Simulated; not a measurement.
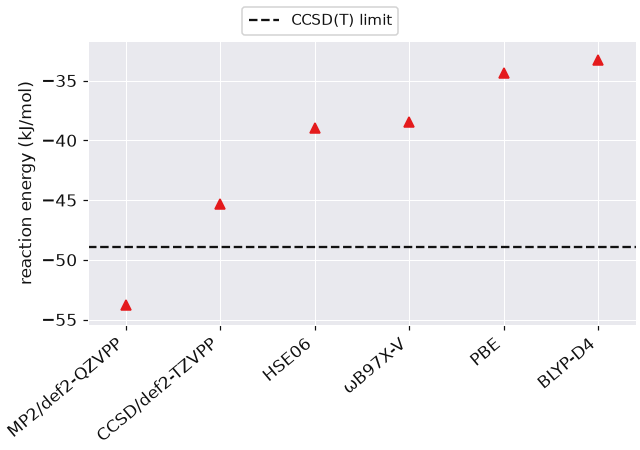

Electronic reaction energy of C₂H₇BO (CBCO) + CH₄ (C) → C₃H₉B (CBCC) + H₂O (O) (SMILES in brackets) at several levels (functionals in def2-TZVPP unless a basis is named), isolated molecules at PBE0-D4 triple-zeta geometries, minima by their frequencies, no zero-point or thermal terms. The line is frozen-core CCSD(T) at the basis limit (MP2 extrapolated from triple and quadruple zeta, plus CCSD(T) less MP2 in a smaller set). No dispersion term is added to HSE06 and PBE. The distance of MP2/def2-QZVPP and CCSD/def2-TZVPP to the limit includes basis error.

Which level comes closest to the line (CCSD(T) limit), and which misses most?

Answer. Closest CCSD/def2-TZVPP (−45.3 kJ/mol), against −48.9 kJ/mol; farthest BLYP-D4 (−33.3 kJ/mol).

What do zero-point energy and temperature add?

Answer. Zero-point change 1.4 kJ/mol; at 298.15 K and 1 bar the CCSD(T) limit plus thermal terms gives an enthalpy of reaction of −47.5 and a free energy of −48.9 kJ/mol (harmonic PBE0-D4 modes, ideal gas).

Caveats: one conformer of each flexible molecule.
